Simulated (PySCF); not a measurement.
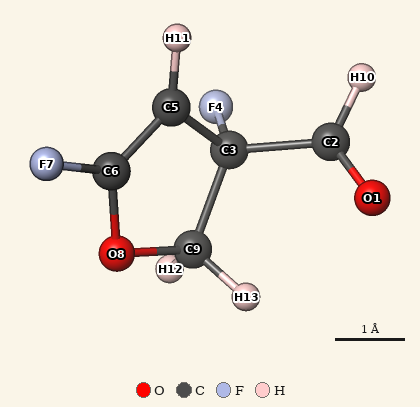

Figure 1. The structure (ball-and-stick view, seen at a tilt; atoms are numbered from 1 in the order of the input).

## Run report: C₅H₄F₂O₂, NMR shielding calculation

The run: NMR shielding calculation of C₅H₄F₂O₂. Method and program: GIAO PBE0/pcSseg-1 NMR shielding, non-relativistic, gas phase (PySCF 2.14.0).

The geometry comes from this level: GFN2-xTB. Figures and captions count atoms from 1; the log counts them from 0 in places.

### The input
```
{"job": {"xc": "PBE0", "basis": "pcSseg-1", "kind": "nmr", "pop": false}, "charge": 0, "multiplicity": 1}
O     -1.473883     1.922649     0.147808
C     -1.591415     0.757046     0.380123
C     -0.576040    -0.295952    -0.033424
F     -1.274085    -1.476980    -0.273138
C      0.464409    -0.475646     1.035418
C      1.649554    -0.304760     0.452119
F      2.842169    -0.383469     1.004083
O      1.650535    -0.006423    -0.852876
C      0.287266     0.097759    -1.248760
H     -2.436250     0.334631     0.949146
H      0.258469    -0.735789     2.051025
H      0.110211    -0.568252    -2.095606
H      0.084671     1.135671    -1.533649
```

The first line tells a small driver script what to run in PySCF; the rest is the geometry in Å.

Launch command:
```bash
OMP_NUM_THREADS=1 python <driver script> task.json out
```

### Log
```
coarse grid: 12256 points
cycle   1  E = -542.1070327975  dE =  1.777e+00  |g| = 1.065e+00  |ddm| = 3.363e+00
cycle   2  E = -541.5895334052  dE =  5.175e-01  |g| = 1.989e+00  |ddm| = 2.313e+00
cycle   3  E = -542.3005643941  dE = -7.110e-01  |g| = 2.547e-01  |ddm| = 1.778e+00
cycle   4  E = -542.3114199872  dE = -1.086e-02  |g| = 1.049e-01  |ddm| = 2.450e-01
cycle   5  E = -542.3134489765  dE = -2.029e-03  |g| = 1.871e-02  |ddm| = 8.498e-02
cycle   6  E = -542.3135143186  dE = -6.534e-05  |g| = 7.765e-03  |ddm| = 2.108e-02
cycle   7  E = -542.3135248250  dE = -1.051e-05  |g| = 2.619e-03  |ddm| = 6.852e-03
cycle   8  E = -542.3135260303  dE = -1.205e-06  |g| = 6.365e-04  |ddm| = 2.166e-03
final grid: 123152 points
cycle   9  E = -542.4008634892  dE = -2.415e-05  |g| = 1.469e-02  |ddm| = 2.870e-02
cycle  10  E = -542.4007648151  dE =  9.867e-05  |g| = 2.752e-02  |ddm| = 2.685e-02
cycle  11  E = -542.4009012346  dE = -1.364e-04  |g| = 2.533e-03  |ddm| = 1.889e-02
cycle  12  E = -542.4009025217  dE = -1.287e-06  |g| = 3.910e-04  |ddm| = 2.045e-03
cycle  13  E = -542.4009025415  dE = -1.979e-08  |g| = 1.714e-04  |ddm| = 3.964e-04
cycle  14  E = -542.4009025467  dE = -5.214e-09  |g| = 5.158e-05  |ddm| = 1.609e-04
cycle  15  E = -542.4009025472  dE = -5.143e-10  |g| = 1.870e-05  |ddm| = 5.289e-05
```

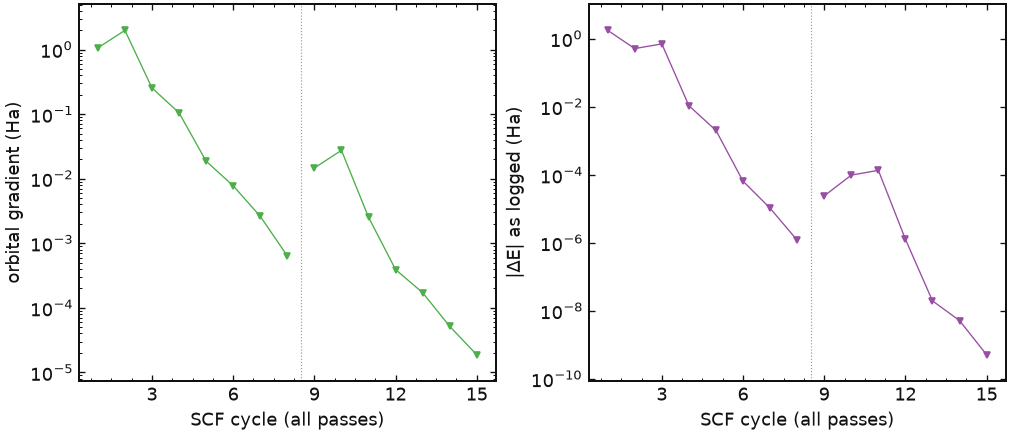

Figure 2. Convergence of the self-consistent field: orbital gradient and size of the energy change against the SCF cycle. The dotted line marks the change from a coarse to the final integration grid. The first 8 cycles use a coarse grid, the final grid takes over at cycle 9, and the field converges after 15 cycles in all.

```
converged SCF energy = -542.4009025472

GIAO shielding tensors (ppm)
atom      isotropic    diamagn.    paramagn.     s11        s22        s33       span
  0 O     -344.205     400.004    -744.210   -978.215   -427.483    373.082   1351.297
  1 C      -15.745     249.480    -265.225   -107.147    -26.190     86.102    193.249
  2 C       76.892     245.737    -168.845     57.333     72.477    100.865     43.532
  3 F      334.982     475.173    -140.191    277.345    335.083    392.517    115.172
  4 C      110.147     258.650    -148.503     52.239    123.513    154.688    102.449
  5 C        9.233     250.996    -241.763    -68.209     39.930     55.979    124.188
  6 F      270.358     469.986    -199.628    169.362    301.306    340.407    171.046
  7 O      192.197     397.844    -205.648     93.540    173.468    309.582    216.041
  8 C      111.631     247.334    -135.703     86.078     98.185    150.630     64.551
  9 H       21.492      27.907      -6.416     18.862     21.163     24.450      5.588
 10 H       27.160      31.542      -4.382     24.607     27.285     29.588      4.981
 11 H       27.074      28.875      -1.801     23.664     26.522     31.035      7.371
 12 H       26.546      29.577      -3.031     23.241     25.487     30.909      7.668
```

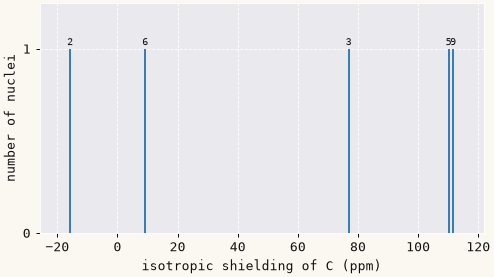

Figure 3. Isotropic shieldings of the carbon nuclei in this fixed geometry, labelled by atom number; shielding grows to the right, so chemical shift grows to the left. The least shielded is C2 (−15.7 ppm), the most shielded C9 (111.6 ppm).

### Key numbers

```tsv
quantity	value
outcome	converged
total energy	−542.400903 hartree
HOMO	−7.42 eV
LUMO	−1.52 eV
dipole moment	1.00 D
isotropic shielding, O	−344.2 to 192.2 ppm
isotropic shielding, C	−15.7 to 111.6 ppm
isotropic shielding, F	270.4 to 335.0 ppm
isotropic shielding, H	21.5 to 27.2 ppm
hardware	1 CPU thread, shared host
wall time	25 s
peak memory	0.9 GiB
```

Hardware: one thread of Intel Xeon Platinum 8259CL. The machine was shared with other jobs.
